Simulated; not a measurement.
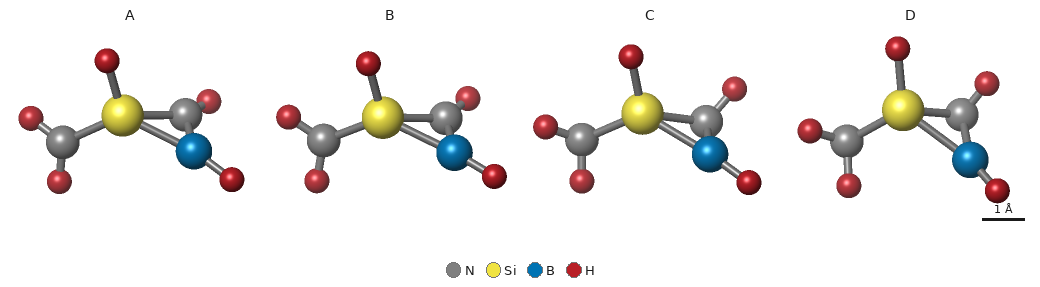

4 geometries from one relaxation of BSiN$_{2}$H$_{5}$, in shuffled order. The picture is a ball-and-stick view, seen face on.

The run prepares an end point of a later path (inversion) calculation, from a guessed geometry.

Level of theory: RHF/def2-SVP. Settings: no spin polarisation; force threshold 0.015 eV/Å; at most 40 steps.

Q: Put them in the order of the run, from the start to the converged end.

A: D, C, B, A. They are steps 0, 2, 5, 14, at +2.440 eV, +0.791 eV, +0.072 eV relative to the last. The largest move after the best rigid fit is that of an H atom, 0.82 Å. Largest moves by element: H 0.82 Å, N 0.30 Å, B 0.30 Å, Si 0.22 Å. Some distances before and after: B–N 1.598 → 1.387 Å, B–Si 2.013 → 1.922 Å, H–N 1.073 → 1.000 Å, B–H 1.131 → 1.194 Å. Among the angles between lasting bonds that change: Si–N–H 108.5° → 151.0°, B–N–H 105.7° → 134.6°, N–B–H 151.1° → 134.6°. After 12 accepted moves (14 points after the start) the energy has fallen by 2.440 eV. The largest force component goes from 4.6 to 0.0037 eV/Å. The line search rejected the trial steps at points 8, 12 of the run. The run took of the order of 60 core-seconds on a shared host.
